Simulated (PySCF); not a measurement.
# C₆H₅NOSe: NMR shifts and electronic excitations in gas and solvents, part 2 of 2

PySCF 2.14.0. Atoms count from 0.

## Step 5: TDDFT and polarisability: B3LYP/def2-SVPD

The job: settings as JSON, then the geometry in Å.

```
{"job": {"kind": "uv", "xc": "B3LYP", "basis": "def2-SVPD", "dynamic": true, "nstates": 6, "ntriplets": 0}, "charge": 0, "multiplicity": 1}
C      4.128952    -0.020024     0.731525
C      2.932227     0.139133     0.602298
C      1.547821     0.368628     0.453278
C      0.536714    -0.546403     0.327595
C     -0.749801     0.079161     0.196395
O     -1.825408    -0.698016     0.065513
C     -3.066731    -0.037613    -0.060653
N     -0.836739     1.380476     0.208277
Se     0.805661     2.093194     0.399486
H      5.187059    -0.170324     0.845742
H      0.677393    -1.626842     0.328255
H     -3.077858     0.617201    -0.946028
H     -3.825134    -0.823492    -0.160320
H     -3.275850     0.583440     0.824410
```

With the program's defaults for keys left out, this is: TDDFT B3LYP/def2-SVPD, vertical, gas phase, core orbitals frozen in the response.

The log of the run:

```text
coarse grid: 61072 points
cycle   1  E = -2762.4942015451  dE =  6.360e-01  |g| = 6.428e-01  |ddm| = 1.597e+01
cycle   2  E = -2762.3781017762  dE =  1.161e-01  |g| = 9.858e-01  |ddm| = 3.214e+00
cycle   3  E = -2762.5696248416  dE = -1.915e-01  |g| = 1.691e-01  |ddm| = 1.688e+00
cycle   4  E = -2762.5754960902  dE = -5.871e-03  |g| = 8.310e-02  |ddm| = 4.571e-01
cycle   5  E = -2762.5771364124  dE = -1.640e-03  |g| = 3.063e-02  |ddm| = 2.116e-01
cycle   6  E = -2762.5773234198  dE = -1.870e-04  |g| = 1.161e-02  |ddm| = 6.565e-02
cycle   7  E = -2762.5773534198  dE = -3.000e-05  |g| = 3.582e-03  |ddm| = 3.633e-02
cycle   8  E = -2762.5773566844  dE = -3.265e-06  |g| = 7.896e-04  |ddm| = 8.325e-03
final grid: 129384 points
cycle   9  E = -2762.5773311967  dE =  3.712e-07  |g| = 1.440e-03  |ddm| = 1.612e-02
cycle  10  E = -2762.5773293332  dE =  1.864e-06  |g| = 2.926e-03  |ddm| = 9.433e-03
cycle  11  E = -2762.5773317676  dE = -2.434e-06  |g| = 3.634e-04  |ddm| = 6.093e-03
cycle  12  E = -2762.5773317981  dE = -3.048e-08  |g| = 8.012e-05  |ddm| = 8.769e-04
cycle  13  E = -2762.5773317995  dE = -1.474e-09  |g| = 1.919e-05  |ddm| = 2.499e-04
cycle  14  E = -2762.5773317996  dE = -1.128e-10  |g| = 4.669e-06  |ddm| = 4.641e-05
converged SCF energy = -2762.5773317996

Static polarisability (au): isotropic 112.530, principal 66.233 105.492 165.866

Singlet excitations
state   eV       nm        f      main configurations
  1   4.1524    298.6   0.07964   H->L 0.96
  2   4.4676    277.5   0.00006   H->L+1 0.97
  3   4.7333    261.9   0.00042   H-2->L 0.97
  4   4.8707    254.6   0.20002   H-1->L 0.88
  5   5.2473    236.3   0.00004   H-1->L+1 0.96
  6   5.3632    231.2   0.00078   H->L+2 0.90
```

Run time: 78 s. Hardware: 1 thread of Arm Neoverse V2, shared host; peak memory 1 GiB.

The orbitals next to the gap, with their largest atomic shares:

```
orbital     eV                       atoms
 HOMO−3  -8.66   N7 40 %, C1 14 %, C0 13 %
 HOMO−2  -7.86   C0 26 %, N7 26 %, C1 24 %
 HOMO−1  -7.15   C3 22 %, C0 20 %, C2 16 %
   HOMO  -6.51  Se8 44 %, O5 15 %, N7 11 %
   LUMO  -1.91   C2 19 %, C3 16 %, C0 14 %
 LUMO+1  -0.87   Se8 66 %, N7 12 %, C2 9 %
 LUMO+2  -0.25  Se8 26 %, C0 25 %, C1 20 %
```

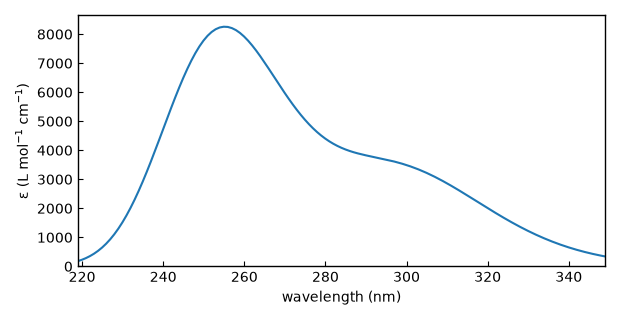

Absorption spectrum: each of the 6 states is a Gaussian band of 0.4 eV half-width at 1/e. Beyond the last state computed it falls off for lack of states.

Ground-state properties from the same run:

```
           property  computed
  dipole moment (D)      0.71
polarisability (Å³)     16.68
 HOMO–LUMO gap (eV)      4.60
      −ε(HOMO) (eV)      6.51
C6 with itself (au)      4299
```

## Step 6: Ultraviolet spectrum: B3LYP/def2-SVPD in acetone

Settings changed since step 5:

```diff
@@ -1,2 +1,2 @@
-{"job": {"kind": "uv", "xc": "B3LYP", "basis": "def2-SVPD", "dynamic": true, "nstates": 6, "ntriplets": 0}, "charge": 0, "multiplicity": 1}
+{"job": {"kind": "uv", "xc": "B3LYP", "basis": "def2-SVPD", "solvent": "acetone", "nstates": 6, "ntriplets": 0}, "charge": 0, "multiplicity": 1}
 C      4.128952    -0.020024     0.731525
```

With the program's defaults for keys left out, this is: TDDFT B3LYP/def2-SVPD, vertical, IEF-PCM acetone (non-equilibrium linear response), core orbitals frozen in the response.

The log of the run:

```text
coarse grid: 61072 points
cycle   1  E = -2762.5050873566  dE =  6.256e-01  |g| = 6.327e-01  |ddm| = 1.599e+01
cycle   2  E = -2762.4130652435  dE =  9.202e-02  |g| = 9.287e-01  |ddm| = 3.030e+00
cycle   3  E = -2762.5802704716  dE = -1.672e-01  |g| = 1.341e-01  |ddm| = 1.550e+00
cycle   4  E = -2762.5835845338  dE = -3.314e-03  |g| = 6.393e-02  |ddm| = 3.336e-01
cycle   5  E = -2762.5845402715  dE = -9.557e-04  |g| = 2.518e-02  |ddm| = 1.523e-01
cycle   6  E = -2762.5846817330  dE = -1.415e-04  |g| = 6.555e-03  |ddm| = 5.110e-02
cycle   7  E = -2762.5846912653  dE = -9.532e-06  |g| = 1.827e-03  |ddm| = 2.234e-02
final grid: 129384 points
cycle   8  E = -2762.5846646129  dE =  1.238e-06  |g| = 3.001e-03  |ddm| = 1.620e-02
cycle   9  E = -2762.5846593640  dE =  5.249e-06  |g| = 5.676e-03  |ddm| = 1.579e-02
cycle  10  E = -2762.5846665655  dE = -7.202e-06  |g| = 6.664e-04  |ddm| = 9.889e-03
cycle  11  E = -2762.5846666641  dE = -9.862e-08  |g| = 1.178e-04  |ddm| = 1.507e-03
cycle  12  E = -2762.5846666679  dE = -3.729e-09  |g| = 2.137e-05  |ddm| = 3.043e-04
cycle  13  E = -2762.5846666680  dE = -1.000e-10  |g| = 5.695e-06  |ddm| = 5.821e-05
converged SCF energy = -2762.5846666680

Static polarisability (au): isotropic 155.368, principal 91.941 153.144 221.018

Singlet excitations
state   eV       nm        f      main configurations
  1   4.1254    300.5   0.10706   H->L 0.96
  2   4.5065    275.1   0.00004   H->L+1 0.97
  3   4.7511    261.0   0.00057   H-2->L 0.97
  4   4.8115    257.7   0.28092   H-1->L 0.91
  5   5.2874    234.5   0.00002   H-1->L+1 0.96
  6   5.4453    227.7   0.00075   H->L+2 0.91
```

Wall time 58 s (1 thread of Arm Neoverse V2, shared host); peak memory 1.2 GiB.

In short: HOMO -6.58 eV, LUMO -1.96 eV; lowest singlet 4.13 eV.

## Step 7: Ultraviolet spectrum: B3LYP/def2-SVPD in cyclohexane

Settings changed since step 6:

```diff
@@ -1,2 +1,2 @@
-{"job": {"kind": "uv", "xc": "B3LYP", "basis": "def2-SVPD", "solvent": "acetone", "nstates": 6, "ntriplets": 0}, "charge": 0, "multiplicity": 1}
+{"job": {"kind": "uv", "xc": "B3LYP", "basis": "def2-SVPD", "solvent": "cyclohexane", "nstates": 6, "ntriplets": 0}, "charge": 0, "multiplicity": 1}
 C      4.128952    -0.020024     0.731525
```

With the program's defaults for keys left out, this is: TDDFT B3LYP/def2-SVPD, vertical, IEF-PCM cyclohexane (non-equilibrium linear response), core orbitals frozen in the response.

The log of the run:

```text
coarse grid: 61072 points
cycle   1  E = -2762.4989424299  dE =  6.315e-01  |g| = 6.381e-01  |ddm| = 1.598e+01
cycle   2  E = -2762.3946331417  dE =  1.043e-01  |g| = 9.584e-01  |ddm| = 3.127e+00
cycle   3  E = -2762.5744911719  dE = -1.799e-01  |g| = 1.507e-01  |ddm| = 1.621e+00
cycle   4  E = -2762.5788308033  dE = -4.340e-03  |g| = 7.527e-02  |ddm| = 3.903e-01
cycle   5  E = -2762.5801686566  dE = -1.338e-03  |g| = 2.850e-02  |ddm| = 1.832e-01
cycle   6  E = -2762.5803428095  dE = -1.742e-04  |g| = 8.651e-03  |ddm| = 5.785e-02
cycle   7  E = -2762.5803593235  dE = -1.651e-05  |g| = 2.680e-03  |ddm| = 3.019e-02
cycle   8  E = -2762.5803610562  dE = -1.733e-06  |g| = 6.217e-04  |ddm| = 6.665e-03
final grid: 129384 points
cycle   9  E = -2762.5803356462  dE =  1.985e-07  |g| = 1.132e-03  |ddm| = 1.625e-02
cycle  10  E = -2762.5803346741  dE =  9.721e-07  |g| = 2.226e-03  |ddm| = 7.380e-03
cycle  11  E = -2762.5803359867  dE = -1.313e-06  |g| = 2.318e-04  |ddm| = 4.720e-03
cycle  12  E = -2762.5803359978  dE = -1.103e-08  |g| = 4.712e-05  |ddm| = 5.637e-04
cycle  13  E = -2762.5803359983  dE = -5.102e-10  |g| = 1.164e-05  |ddm| = 1.704e-04
converged SCF energy = -2762.5803359983

Static polarisability (au): isotropic 128.208, principal 74.033 122.180 188.411

Singlet excitations
state   eV       nm        f      main configurations
  1   4.1000    302.4   0.11082   H->L 0.96
  2   4.4716    277.3   0.00006   H->L+1 0.97
  3   4.7403    261.6   0.00062   H-2->L 0.97
  4   4.7961    258.5   0.28593   H-1->L 0.91
  5   5.2618    235.6   0.00003   H-1->L+1 0.96
  6   5.3886    230.1   0.00087   H->L+2 0.91
```

It took 57 s on 1 thread of Arm Neoverse V2, shared host; peak memory 1.1 GiB.

Key values: HOMO -6.52 eV, LUMO -1.92 eV; lowest singlet 4.10 eV.

## Step 8: Run by run: NMR shifts

Shifts (ppm) of some atoms, chosen among heavy atoms and hydrogens apart, with basis size and wall time:

```
                         run     C3     C0   H10    H9     O5     N7   Se8  functions  time
    PBE0/pcSseg-1 in acetone  128.0  106.8  6.91  4.74  146.8  283.8  1107        202  36 s
PBE0/pcSseg-1 in cyclohexane  126.7  104.2  6.75  4.41  140.8  288.3  1081        202  35 s
```

The continuum's effect on the ground state:

```
    solvent      ε  polarisation energy (Eh)  μ (D)
cyclohexane   2.02                   -0.0036   0.83
    acetone  20.49                   -0.0093   1.13
```

## Step 9: Comparing the runs: electronic excitations

Excitations and ground-state properties, with basis size and wall time:

```
                           run  lowest singlet (eV)  brightest (eV)      f  gap (eV)  α (Å³)  μ (D)  functions  time
               B3LYP/def2-SVPD                 4.15            4.87  0.200      4.60   16.68   0.71        244  78 s
    B3LYP/def2-SVPD in acetone                 4.13            4.81  0.281      4.62   23.02   1.15        244  58 s
B3LYP/def2-SVPD in cyclohexane                 4.10            4.80  0.286      4.61   19.00   0.86        244  57 s
```

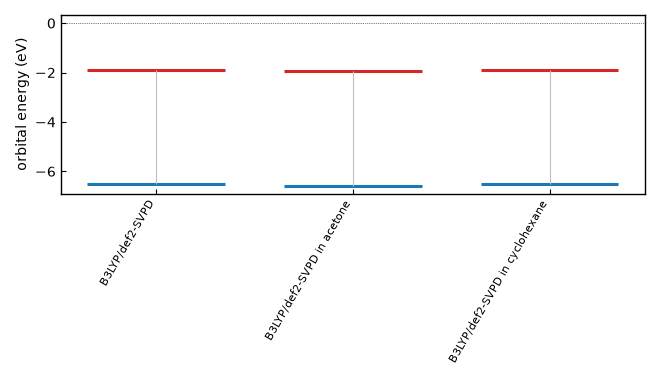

HOMO (blue) and LUMO (red) run by run.

The continuum's effect on the ground state:

```
    solvent      ε  polarisation energy (Eh)  μ (D)
cyclohexane   2.02                   -0.0031   0.86
    acetone  20.49                   -0.0082   1.15
```

## Step 10: Outcome

The summary covers parts 1 to 2.

```
                                                                       quantity                                       value
                                                                    point group                                          Cs
                                           rotational constants (main isotopes)                        2.27, 0.81, 0.60 GHz
                                13C shifts against TMS (PBE0/pcSseg-1, acetone)  174.0, 161.5, 128.0, 106.8, 77.8, 56.7 ppm
1H shifts against TMS (PBE0/pcSseg-1, acetone, means over atoms taken as alike)                        6.91, 4.74, 4.06 ppm
                                17O shifts against H2O (PBE0/pcSseg-1, acetone)                                   146.8 ppm
                                15N shifts against NH3 (PBE0/pcSseg-1, acetone)                                   283.8 ppm
                             77Se shifts against Me2Se (PBE0/pcSseg-1, acetone)                                    1107 ppm
                                               lowest singlet (B3LYP/def2-SVPD)                 4.15 eV (299 nm), f = 0.080
                                       brightest single state of those computed                 state 4, 4.87 eV, f = 0.200
                                                      range of the shift of Se8                            1081 to 1107 ppm
                                                    range of the lowest singlet                             4.10 to 4.15 eV
```

The optimisation took 6 steps and gained 0.051 eV; among the close pairs (by a distance rule), C0–H9 changed most, from 1.049 to 1.075 Å. H10 (hydrogen on an aromatic CH) lies farthest downfield among hydrogen, at 6.91 ppm; aromatic region. At PBE0/pcSseg-1: Shielding is most anisotropic at Se8 (span 752 ppm, paramagnetic term -2281 ppm). NICS(1)zz of -19 ppm above the planar ring from C2 marks a diatropic (aromatic) ring current. The lowest singlet, at 4.15 eV, is HOMO→LUMO 0.96 and is bright; of the 6 states computed, the strongest absorption comes from state 4 at 4.87 eV. In ppm, Se8 moves most: its shift spreads over 26 ppm, from 1081 (PBE0/pcSseg-1 in cyclohexane) to 1107 (PBE0/pcSseg-1 in acetone). Most of that comes from the computed reference, not from the atom's own shielding. The continuum holds electrostatics alone: no hydrogen bonds to the solvent, and the gas-phase geometry is kept. The lowest singlet runs from 4.10 eV (B3LYP/def2-SVPD in cyclohexane) to 4.15 eV (B3LYP/def2-SVPD), while the orbital gap spans 4.60 to 4.62 eV. The lowest state need not be the same one in every run. Spin-orbit coupling is left out, which matters for shieldings and couplings at and beside the heavy atoms.
